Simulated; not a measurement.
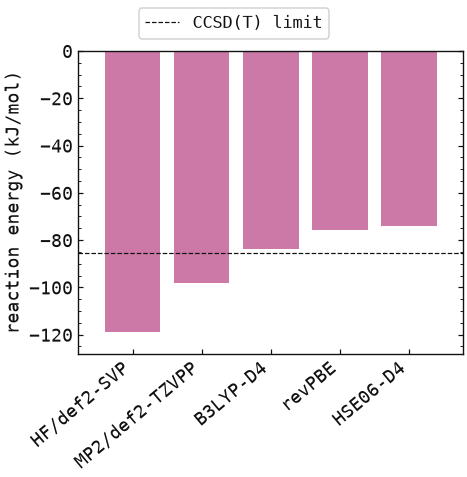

Electronic reaction energy of GaSiH₂OF₃ ([OH][GaH][Si](F)(F)F) + HF (F) → GaH₂OF ([OH][GaH][F]) + SiHF₃ (F[SiH](F)F) (SMILES in brackets) at several levels (functionals in def2-TZVPP unless a basis is named), isolated molecules at PBE0-D4 triple-zeta geometries, minima by their frequencies, no zero-point or thermal terms. The line is frozen-core CCSD(T) at the basis limit (MP2 extrapolated from triple and quadruple zeta, plus CCSD(T) less MP2 in a smaller set). No dispersion term is added to revPBE. The distance of HF/def2-SVP and MP2/def2-TZVPP to the limit includes basis error. The limit lies 7.0 kJ/mol from CCSD(T)/def2-TZVPP, so the line itself is uncertain by a part of that.

**What range do the values span, the line included?**

From −118.7 kJ/mol (HF/def2-SVP) to −74.1 kJ/mol (HSE06-D4).

**What do zero-point energy and temperature add?**

Zero-point change 0.9 kJ/mol; at 298.15 K and 1 bar the CCSD(T) limit plus thermal terms gives an enthalpy of reaction of −89.8 and a free energy of −89.5 kJ/mol (harmonic PBE0-D4 modes, ideal gas).

Note: no scalar relativity up to krypton; outer-core shells are correlated without core-valence functions, which makes the correlated values less sure.
